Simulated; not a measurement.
# SiHS$_{2}$Cl: molecular dynamics (part 1 of 4)

- system: SiHS$_{2}$Cl
- method: RKS B3LYP-D4/def2-SVP

It belongs to a series of runs on one base structure; here: dynamics from the highest image of the converged band. Figures and captions count atoms from 1; the log counts them from 0 in places.

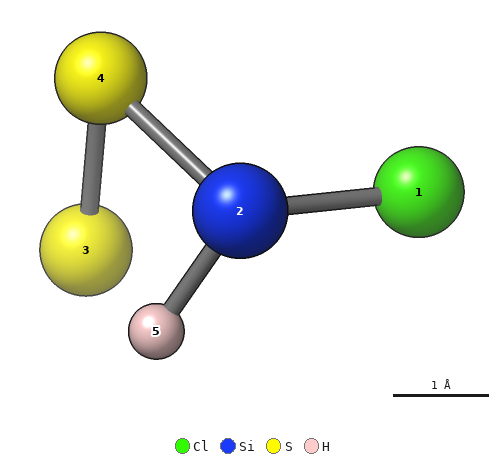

*The input geometry (ball-and-stick view, seen at a tilt; atoms are numbered from 1 in the order of the input).*

Input file
```yaml
crystal:
  periodic: [false, false, false]
  atoms:
    - { symbol: Cl, position_ang: [1.466099, -0.298724, 1.759863] }
    - { symbol: Si, position_ang: [0.561932, 0.659567, 0.148748] }
    - { symbol: S, position_ang: [-1.406635, -0.715051, -0.508407] }
    - { symbol: S, position_ang: [0.38097, -0.587903, -1.613814] }
    - { symbol: H, position_ang: [-1.002366, 0.942111, 0.21361] }
basis:
  gaussian: { orbitals: def2-SVP }
hamiltonian:
  xc: b3lyp
  dispersion: d4
md:
  timestep: 0.5
  n_steps: 200
  ensemble: nve
  temperature: 300.0
  initial_velocities: maxwell_boltzmann
  seed: 5039
```

Hardware: 1 thread of Arm Neoverse V2, 24 GiB of memory available, shared host.

Command:
```bash
dft run input.yaml --threads 1 --pin off --max-ram 2048MiB --backend cpu --events-out ev --progress --plain --runs-dir out
```

Log
```
Engine: dft, aarch64-unknown-linux-gnu
Functional definition: B3LYP
  parameter a0 = 0.2
  parameter ax = 0.72
  parameter ac = 0.81
  exchange = (1 - a0 - ax)*slater_x + ax*b88_x + a0*exact_x
  correlation = (1 - ac)*vwn_rpa_c + ac*lyp_c
752 factors; integrals over basis functions are off by at most 2.0e-4 eV
mean field evaluation 1: about -42075.2660 eV, gradient 1.3e1 eV
mean field evaluation 2: about -42073.9570 eV, gradient 2.4e1 eV
mean field evaluation 4: about -42075.8667 eV, gradient 1.6e0 eV
mean field evaluation 8: about -42075.8769 eV, gradient 4.0e-2 eV
mean field -42075.87690304 eV, -1546.2599561329 hartree, gradient 2.2e-5 eV, S^2 0.000000; 0 other end points of the search recorded, 0 dependent functions left out
the calculation of the forces begins
reference -42075.87710421 eV, -1546.2599635258 hartree; 32, 32 occupied and 45, 45 virtual orbitals, 752 factors
md step     0: t =     0.00 fs  T =   300.0 K  F+E_penalty+E_count = -42076.23097753 eV  E_kin = 0.116334 eV  conserved = -42076.11464354 eV  (26 SCF iters)
these checks for a lower state are left out or cut short: starts, cluster_reference, orbital_swaps, neighbouring_geometries, increment
752 factors; integrals over basis functions are off by at most 2.0e-4 eV
mean field evaluation 16: about -42075.8756 eV, gradient 2.0e-1 eV
mean field -42075.87669646 eV, -1546.2599485414 hartree, gradient 1.4e-5 eV, S^2 0.000000; 0 other end points of the search recorded, 0 dependent functions left out
the calculation of the forces begins
reference -42075.87689755 eV, -1546.2599559313 hartree; 32, 32 occupied and 45, 45 virtual orbitals, 752 factors
md step     1: t =     0.50 fs  T =   299.8 K  F+E_penalty+E_count = -42076.23088843 eV  E_kin = 0.116245 eV  conserved = -42076.11464358 eV  (24 SCF iters, 3 dispersion substeps)
[... from here on the SCF iterations and repeated set-up lines of each step are left out, up to the last step ...]
md step     2: t =     1.00 fs  T =   298.7 K  F+E_penalty+E_count = -42076.23045876 eV  E_kin = 0.115816 eV  conserved = -42076.11464316 eV  (25 SCF iters, 3 dispersion substeps)
md step     3: t =     1.50 fs  T =   296.7 K  F+E_penalty+E_count = -42076.22969450 eV  E_kin = 0.115052 eV  conserved = -42076.11464230 eV  (24 SCF iters, 3 dispersion substeps)
md step     4: t =     2.00 fs  T =   293.9 K  F+E_penalty+E_count = -42076.22860870 eV  E_kin = 0.113968 eV  conserved = -42076.11464102 eV  (24 SCF iters, 3 dispersion substeps)
md step     5: t =     2.50 fs  T =   290.3 K  F+E_penalty+E_count = -42076.22722084 eV  E_kin = 0.112581 eV  conserved = -42076.11463947 eV  (24 SCF iters, 3 dispersion substeps)
md step     6: t =     3.00 fs  T =   286.0 K  F+E_penalty+E_count = -42076.22555550 eV  E_kin = 0.110918 eV  conserved = -42076.11463763 eV  (24 SCF iters, 3 dispersion substeps)
md step     7: t =     3.50 fs  T =   281.1 K  F+E_penalty+E_count = -42076.22364117 eV  E_kin = 0.109006 eV  conserved = -42076.11463567 eV  (23 SCF iters, 3 dispersion substeps)
md step     8: t =     4.00 fs  T =   275.6 K  F+E_penalty+E_count = -42076.22150819 eV  E_kin = 0.106874 eV  conserved = -42076.11463371 eV  (23 SCF iters, 3 dispersion substeps)
md step     9: t =     4.50 fs  T =   269.6 K  F+E_penalty+E_count = -42076.21918693 eV  E_kin = 0.104555 eV  conserved = -42076.11463178 eV  (23 SCF iters, 3 dispersion substeps)
md step    10: t =     5.00 fs  T =   263.2 K  F+E_penalty+E_count = -42076.21670638 eV  E_kin = 0.102076 eV  conserved = -42076.11463014 eV  (23 SCF iters, 3 dispersion substeps)
md step    11: t =     5.50 fs  T =   256.5 K  F+E_penalty+E_count = -42076.21409222 eV  E_kin = 0.099463 eV  conserved = -42076.11462876 eV  (23 SCF iters, 3 dispersion substeps)
md step    12: t =     6.00 fs  T =   249.5 K  F+E_penalty+E_count = -42076.21136630 eV  E_kin = 0.096739 eV  conserved = -42076.11462766 eV  (23 SCF iters, 3 dispersion substeps)
md step    13: t =     6.50 fs  T =   242.2 K  F+E_penalty+E_count = -42076.20854611 eV  E_kin = 0.093919 eV  conserved = -42076.11462683 eV  (23 SCF iters, 3 dispersion substeps)
md step    14: t =     7.00 fs  T =   234.7 K  F+E_penalty+E_count = -42076.20564506 eV  E_kin = 0.091019 eV  conserved = -42076.11462624 eV  (23 SCF iters, 3 dispersion substeps)
md step    15: t =     7.50 fs  T =   227.1 K  F+E_penalty+E_count = -42076.20267315 eV  E_kin = 0.088047 eV  conserved = -42076.11462577 eV  (23 SCF iters, 3 dispersion substeps)
md step    16: t =     8.00 fs  T =   219.2 K  F+E_penalty+E_count = -42076.19963816 eV  E_kin = 0.085013 eV  conserved = -42076.11462530 eV  (23 SCF iters, 3 dispersion substeps)
md step    17: t =     8.50 fs  T =   211.3 K  F+E_penalty+E_count = -42076.19654727 eV  E_kin = 0.081922 eV  conserved = -42076.11462489 eV  (23 SCF iters, 3 dispersion substeps)
md step    18: t =     9.00 fs  T =   203.2 K  F+E_penalty+E_count = -42076.19340810 eV  E_kin = 0.078784 eV  conserved = -42076.11462428 eV  (24 SCF iters, 3 dispersion substeps)
md step    19: t =     9.50 fs  T =   195.0 K  F+E_penalty+E_count = -42076.19023052 eV  E_kin = 0.075607 eV  conserved = -42076.11462349 eV  (24 SCF iters, 3 dispersion substeps)
md step    20: t =    10.00 fs  T =   186.7 K  F+E_penalty+E_count = -42076.18702755 eV  E_kin = 0.072405 eV  conserved = -42076.11462243 eV  (25 SCF iters, 3 dispersion substeps)
md step    21: t =    10.50 fs  T =   178.4 K  F+E_penalty+E_count = -42076.18381616 eV  E_kin = 0.069195 eV  conserved = -42076.11462115 eV  (26 SCF iters, 3 dispersion substeps)
md step    22: t =    11.00 fs  T =   170.2 K  F+E_penalty+E_count = -42076.18061727 eV  E_kin = 0.065998 eV  conserved = -42076.11461957 eV  (24 SCF iters, 3 dispersion substeps)
md step    23: t =    11.50 fs  T =   162.0 K  F+E_penalty+E_count = -42076.17745591 eV  E_kin = 0.062838 eV  conserved = -42076.11461780 eV  (24 SCF iters, 3 dispersion substeps)
md step    24: t =    12.00 fs  T =   154.1 K  F+E_penalty+E_count = -42076.17436003 eV  E_kin = 0.059744 eV  conserved = -42076.11461569 eV  (24 SCF iters, 3 dispersion substeps)
md step    25: t =    12.50 fs  T =   146.3 K  F+E_penalty+E_count = -42076.17136037 eV  E_kin = 0.056747 eV  conserved = -42076.11461372 eV  (24 SCF iters, 3 dispersion substeps)
md step    26: t =    13.00 fs  T =   138.9 K  F+E_penalty+E_count = -42076.16848799 eV  E_kin = 0.053876 eV  conserved = -42076.11461186 eV  (24 SCF iters, 3 dispersion substeps)
md step    27: t =    13.50 fs  T =   131.9 K  F+E_penalty+E_count = -42076.16577332 eV  E_kin = 0.051163 eV  conserved = -42076.11461007 eV  (23 SCF iters, 3 dispersion substeps)
md step    28: t =    14.00 fs  T =   125.4 K  F+E_penalty+E_count = -42076.16324494 eV  E_kin = 0.048636 eV  conserved = -42076.11460850 eV  (23 SCF iters, 3 dispersion substeps)
md step    29: t =    14.50 fs  T =   119.5 K  F+E_penalty+E_count = -42076.16092791 eV  E_kin = 0.046321 eV  conserved = -42076.11460727 eV  (21 SCF iters, 3 dispersion substeps)
md step    30: t =    15.00 fs  T =   114.1 K  F+E_penalty+E_count = -42076.15884276 eV  E_kin = 0.044236 eV  conserved = -42076.11460641 eV  (21 SCF iters, 3 dispersion substeps)
md step    31: t =    15.50 fs  T =   109.3 K  F+E_penalty+E_count = -42076.15700460 eV  E_kin = 0.042399 eV  conserved = -42076.11460580 eV  (23 SCF iters, 3 dispersion substeps)
md step    32: t =    16.00 fs  T =   105.3 K  F+E_penalty+E_count = -42076.15542309 eV  E_kin = 0.040817 eV  conserved = -42076.11460561 eV  (23 SCF iters, 3 dispersion substeps)
md step    33: t =    16.50 fs  T =   101.9 K  F+E_penalty+E_count = -42076.15410200 eV  E_kin = 0.039496 eV  conserved = -42076.11460580 eV  (21 SCF iters, 3 dispersion substeps)
md step    34: t =    17.00 fs  T =    99.1 K  F+E_penalty+E_count = -42076.15304006 eV  E_kin = 0.038434 eV  conserved = -42076.11460626 eV  (24 SCF iters, 3 dispersion substeps)
md step    35: t =    17.50 fs  T =    97.0 K  F+E_penalty+E_count = -42076.15223187 eV  E_kin = 0.037625 eV  conserved = -42076.11460687 eV  (25 SCF iters, 3 dispersion substeps)
md step    36: t =    18.00 fs  T =    95.6 K  F+E_penalty+E_count = -42076.15166919 eV  E_kin = 0.037062 eV  conserved = -42076.11460756 eV  (24 SCF iters, 3 dispersion substeps)
md step    37: t =    18.50 fs  T =    94.7 K  F+E_penalty+E_count = -42076.15134261 eV  E_kin = 0.036734 eV  conserved = -42076.11460821 eV  (25 SCF iters, 3 dispersion substeps)
md step    38: t =    19.00 fs  T =    94.5 K  F+E_penalty+E_count = -42076.15124333 eV  E_kin = 0.036635 eV  conserved = -42076.11460872 eV  (24 SCF iters, 3 dispersion substeps)
md step    39: t =    19.50 fs  T =    94.8 K  F+E_penalty+E_count = -42076.15136499 eV  E_kin = 0.036756 eV  conserved = -42076.11460895 eV  (24 SCF iters, 3 dispersion substeps)
md step    40: t =    20.00 fs  T =    95.7 K  F+E_penalty+E_count = -42076.15170536 eV  E_kin = 0.037097 eV  conserved = -42076.11460884 eV  (24 SCF iters, 3 dispersion substeps)
md step    41: t =    20.50 fs  T =    97.1 K  F+E_penalty+E_count = -42076.15226778 eV  E_kin = 0.037659 eV  conserved = -42076.11460830 eV  (24 SCF iters, 3 dispersion substeps)
md step    42: t =    21.00 fs  T =    99.2 K  F+E_penalty+E_count = -42076.15306201 eV  E_kin = 0.038455 eV  conserved = -42076.11460732 eV  (24 SCF iters, 3 dispersion substeps)
md step    43: t =    21.50 fs  T =   101.9 K  F+E_penalty+E_count = -42076.15410460 eV  E_kin = 0.039499 eV  conserved = -42076.11460584 eV  (24 SCF iters, 3 dispersion substeps)
md step    44: t =    22.00 fs  T =   105.3 K  F+E_penalty+E_count = -42076.15541882 eV  E_kin = 0.040815 eV  conserved = -42076.11460408 eV  (27 SCF iters, 3 dispersion substeps)
md step    45: t =    22.50 fs  T =   109.4 K  F+E_penalty+E_count = -42076.15703314 eV  E_kin = 0.042431 eV  conserved = -42076.11460207 eV  (25 SCF iters, 3 dispersion substeps)
md step    46: t =    23.00 fs  T =   114.4 K  F+E_penalty+E_count = -42076.15897990 eV  E_kin = 0.044380 eV  conserved = -42076.11459995 eV  (24 SCF iters, 3 dispersion substeps)
md step    47: t =    23.50 fs  T =   120.4 K  F+E_penalty+E_count = -42076.16129308 eV  E_kin = 0.046695 eV  conserved = -42076.11459787 eV  (24 SCF iters, 3 dispersion substeps)
md step    48: t =    24.00 fs  T =   127.4 K  F+E_penalty+E_count = -42076.16400599 eV  E_kin = 0.049410 eV  conserved = -42076.11459598 eV  (24 SCF iters, 3 dispersion substeps)
md step    49: t =    24.50 fs  T =   135.5 K  F+E_penalty+E_count = -42076.16714912 eV  E_kin = 0.052554 eV  conserved = -42076.11459463 eV  (25 SCF iters, 3 dispersion substeps)
md step    50: t =    25.00 fs  T =   144.8 K  F+E_penalty+E_count = -42076.17074749 eV  E_kin = 0.056154 eV  conserved = -42076.11459347 eV  (26 SCF iters, 3 dispersion substeps)
md step    51: t =    25.50 fs  T =   155.3 K  F+E_penalty+E_count = -42076.17482071 eV  E_kin = 0.060228 eV  conserved = -42076.11459274 eV  (26 SCF iters, 3 dispersion substeps)
md step    52: t =    26.00 fs  T =   167.1 K  F+E_penalty+E_count = -42076.17938196 eV  E_kin = 0.064790 eV  conserved = -42076.11459239 eV  (26 SCF iters, 3 dispersion substeps)
md step    53: t =    26.50 fs  T =   180.1 K  F+E_penalty+E_count = -42076.18443893 eV  E_kin = 0.069847 eV  conserved = -42076.11459235 eV  (26 SCF iters, 3 dispersion substeps)
md step    54: t =    27.00 fs  T =   194.4 K  F+E_penalty+E_count = -42076.18999550 eV  E_kin = 0.075403 eV  conserved = -42076.11459242 eV  (26 SCF iters, 3 dispersion substeps)
md step    55: t =    27.50 fs  T =   210.1 K  F+E_penalty+E_count = -42076.19605434 eV  E_kin = 0.081462 eV  conserved = -42076.11459245 eV  (26 SCF iters, 3 dispersion substeps)
md step    56: t =    28.00 fs  T =   227.0 K  F+E_penalty+E_count = -42076.20261970 eV  E_kin = 0.088027 eV  conserved = -42076.11459227 eV  (26 SCF iters, 3 dispersion substeps)
md step    57: t =    28.50 fs  T =   245.3 K  F+E_penalty+E_count = -42076.20970032 eV  E_kin = 0.095109 eV  conserved = -42076.11459173 eV  (26 SCF iters, 3 dispersion substeps)
md step    58: t =    29.00 fs  T =   264.9 K  F+E_penalty+E_count = -42076.21731192 eV  E_kin = 0.102721 eV  conserved = -42076.11459075 eV  (26 SCF iters, 3 dispersion substeps)
md step    59: t =    29.50 fs  T =   286.0 K  F+E_penalty+E_count = -42076.22547888 eV  E_kin = 0.110890 eV  conserved = -42076.11458927 eV  (26 SCF iters, 3 dispersion substeps)
md step    60: t =    30.00 fs  T =   308.5 K  F+E_penalty+E_count = -42076.23423479 eV  E_kin = 0.119648 eV  conserved = -42076.11458713 eV  (26 SCF iters, 3 dispersion substeps)
md step    61: t =    30.50 fs  T =   332.8 K  F+E_penalty+E_count = -42076.24362270 eV  E_kin = 0.129038 eV  conserved = -42076.11458484 eV  (26 SCF iters, 3 dispersion substeps)
md step    62: t =    31.00 fs  T =   358.7 K  F+E_penalty+E_count = -42076.25369244 eV  E_kin = 0.139110 eV  conserved = -42076.11458234 eV  (29 SCF iters, 3 dispersion substeps)
md step    63: t =    31.50 fs  T =   386.6 K  F+E_penalty+E_count = -42076.26449901 eV  E_kin = 0.149919 eV  conserved = -42076.11457982 eV  (29 SCF iters, 3 dispersion substeps)
md step    64: t =    32.00 fs  T =   416.5 K  F+E_penalty+E_count = -42076.27609934 eV  E_kin = 0.161522 eV  conserved = -42076.11457759 eV  (29 SCF iters, 3 dispersion substeps)
md step    65: t =    32.50 fs  T =   448.6 K  F+E_penalty+E_count = -42076.28854871 eV  E_kin = 0.173973 eV  conserved = -42076.11457553 eV  (27 SCF iters, 3 dispersion substeps)
md step    66: t =    33.00 fs  T =   483.1 K  F+E_penalty+E_count = -42076.30189853 eV  E_kin = 0.187324 eV  conserved = -42076.11457404 eV  (30 SCF iters, 3 dispersion substeps)
md step    67: t =    33.50 fs  T =   519.9 K  F+E_penalty+E_count = -42076.31619305 eV  E_kin = 0.201620 eV  conserved = -42076.11457318 eV  (29 SCF iters, 3 dispersion substeps)
md step    68: t =    34.00 fs  T =   559.3 K  F+E_penalty+E_count = -42076.33146802 eV  E_kin = 0.216895 eV  conserved = -42076.11457285 eV  (30 SCF iters, 3 dispersion substeps)
md step    69: t =    34.50 fs  T =   601.3 K  F+E_penalty+E_count = -42076.34775041 eV  E_kin = 0.233177 eV  conserved = -42076.11457304 eV  (30 SCF iters, 3 dispersion substeps)
md step    70: t =    35.00 fs  T =   645.9 K  F+E_penalty+E_count = -42076.36505865 eV  E_kin = 0.250485 eV  conserved = -42076.11457367 eV  (29 SCF iters, 3 dispersion substeps)
md step    71: t =    35.50 fs  T =   693.3 K  F+E_penalty+E_count = -42076.38340403 eV  E_kin = 0.268829 eV  conserved = -42076.11457460 eV  (29 SCF iters, 3 dispersion substeps)
md step    72: t =    36.00 fs  T =   743.2 K  F+E_penalty+E_count = -42076.40279272 eV  E_kin = 0.288217 eV  conserved = -42076.11457570 eV  (30 SCF iters, 3 dispersion substeps)
md step    73: t =    36.50 fs  T =   795.9 K  F+E_penalty+E_count = -42076.42322733 eV  E_kin = 0.308651 eV  conserved = -42076.11457620 eV  (31 SCF iters, 3 dispersion substeps)
md step    74: t =    37.00 fs  T =   851.3 K  F+E_penalty+E_count = -42076.44471155 eV  E_kin = 0.330134 eV  conserved = -42076.11457751 eV  (31 SCF iters, 3 dispersion substeps)
md step    75: t =    37.50 fs  T =   909.5 K  F+E_penalty+E_count = -42076.46724666 eV  E_kin = 0.352668 eV  conserved = -42076.11457900 eV  (29 SCF iters, 3 dispersion substeps)
md step    76: t =    38.00 fs  T =   970.3 K  F+E_penalty+E_count = -42076.49083341 eV  E_kin = 0.376252 eV  conserved = -42076.11458105 eV  (31 SCF iters, 3 dispersion substeps)
md step    77: t =    38.50 fs  T =  1033.8 K  F+E_penalty+E_count = -42076.51546844 eV  E_kin = 0.400884 eV  conserved = -42076.11458411 eV  (31 SCF iters, 3 dispersion substeps)
md step    78: t =    39.00 fs  T =  1100.0 K  F+E_penalty+E_count = -42076.54114047 eV  E_kin = 0.426552 eV  conserved = -42076.11458834 eV  (31 SCF iters, 3 dispersion substeps)
md step    79: t =    39.50 fs  T =  1168.8 K  F+E_penalty+E_count = -42076.56782791 eV  E_kin = 0.453234 eV  conserved = -42076.11459404 eV  (31 SCF iters, 3 dispersion substeps)
md step    80: t =    40.00 fs  T =  1240.1 K  F+E_penalty+E_count = -42076.59549674 eV  E_kin = 0.480895 eV  conserved = -42076.11460169 eV  (31 SCF iters, 3 dispersion substeps)
md step    81: t =    40.50 fs  T =  1313.9 K  F+E_penalty+E_count = -42076.62409799 eV  E_kin = 0.509487 eV  conserved = -42076.11461140 eV  (29 SCF iters, 3 dispersion substeps)
md step    82: t =    41.00 fs  T =  1389.8 K  F+E_penalty+E_count = -42076.65356694 eV  E_kin = 0.538944 eV  conserved = -42076.11462333 eV  (31 SCF iters, 3 dispersion substeps)
md step    83: t =    41.50 fs  T =  1467.8 K  F+E_penalty+E_count = -42076.68382427 eV  E_kin = 0.569187 eV  conserved = -42076.11463713 eV  (28 SCF iters, 3 dispersion substeps)
md step    84: t =    42.00 fs  T =  1547.6 K  F+E_penalty+E_count = -42076.71478225 eV  E_kin = 0.600130 eV  conserved = -42076.11465225 eV  (31 SCF iters, 3 dispersion substeps)
md step    85: t =    42.50 fs  T =  1629.0 K  F+E_penalty+E_count = -42076.74635308 eV  E_kin = 0.631684 eV  conserved = -42076.11466918 eV  (31 SCF iters, 3 dispersion substeps)
md step    86: t =    43.00 fs  T =  1711.7 K  F+E_penalty+E_count = -42076.77845065 eV  E_kin = 0.663764 eV  conserved = -42076.11468636 eV  (31 SCF iters, 3 dispersion substeps)
md step    87: t =    43.50 fs  T =  1795.6 K  F+E_penalty+E_count = -42076.81099683 eV  E_kin = 0.696293 eV  conserved = -42076.11470416 eV  (31 SCF iters, 3 dispersion substeps)
md step    88: t =    44.00 fs  T =  1880.4 K  F+E_penalty+E_count = -42076.84392181 eV  E_kin = 0.729200 eV  conserved = -42076.11472215 eV  (30 SCF iters, 3 dispersion substeps)
md step    89: t =    44.50 fs  T =  1966.1 K  F+E_penalty+E_count = -42076.87716702 eV  E_kin = 0.762427 eV  conserved = -42076.11474038 eV  (30 SCF iters, 3 dispersion substeps)
md step    90: t =    45.00 fs  T =  2052.5 K  F+E_penalty+E_count = -42076.91068122 eV  E_kin = 0.795922 eV  conserved = -42076.11475925 eV  (28 SCF iters, 3 dispersion substeps)
md step    91: t =    45.50 fs  T =  2139.4 K  F+E_penalty+E_count = -42076.94441230 eV  E_kin = 0.829634 eV  conserved = -42076.11477870 eV  (28 SCF iters, 3 dispersion substeps)
md step    92: t =    46.00 fs  T =  2226.8 K  F+E_penalty+E_count = -42076.97830172 eV  E_kin = 0.863503 eV  conserved = -42076.11479895 eV  (28 SCF iters, 3 dispersion substeps)
md step    93: t =    46.50 fs  T =  2314.3 K  F+E_penalty+E_count = -42077.01227808 eV  E_kin = 0.897458 eV  conserved = -42076.11481999 eV  (28 SCF iters, 3 dispersion substeps)
md step    94: t =    47.00 fs  T =  2401.9 K  F+E_penalty+E_count = -42077.04625002 eV  E_kin = 0.931407 eV  conserved = -42076.11484252 eV  (27 SCF iters, 3 dispersion substeps)
md step    95: t =    47.50 fs  T =  2489.1 K  F+E_penalty+E_count = -42077.08009774 eV  E_kin = 0.965232 eV  conserved = -42076.11486618 eV  (27 SCF iters, 3 dispersion substeps)
md step    96: t =    48.00 fs  T =  2575.6 K  F+E_penalty+E_count = -42077.11367118 eV  E_kin = 0.998780 eV  conserved = -42076.11489094 eV  (27 SCF iters, 3 dispersion substeps)
md step    97: t =    48.50 fs  T =  2661.0 K  F+E_penalty+E_count = -42077.14678709 eV  E_kin = 1.031870 eV  conserved = -42076.11491675 eV  (27 SCF iters, 3 dispersion substeps)
md step    98: t =    49.00 fs  T =  2744.6 K  F+E_penalty+E_count = -42077.17922815 eV  E_kin = 1.064285 eV  conserved = -42076.11494322 eV  (27 SCF iters, 3 dispersion substeps)
md step    99: t =    49.50 fs  T =  2825.8 K  F+E_penalty+E_count = -42077.21074587 eV  E_kin = 1.095776 eV  conserved = -42076.11497007 eV  (27 SCF iters, 3 dispersion substeps)
```

Time and hardware: the B3LYP-D4/def2-SVP dynamics run behind this (5 atoms in its input) took 7.7 min of wall time on one thread of Arm Neoverse V2. The machine was shared, and the program was a development build.
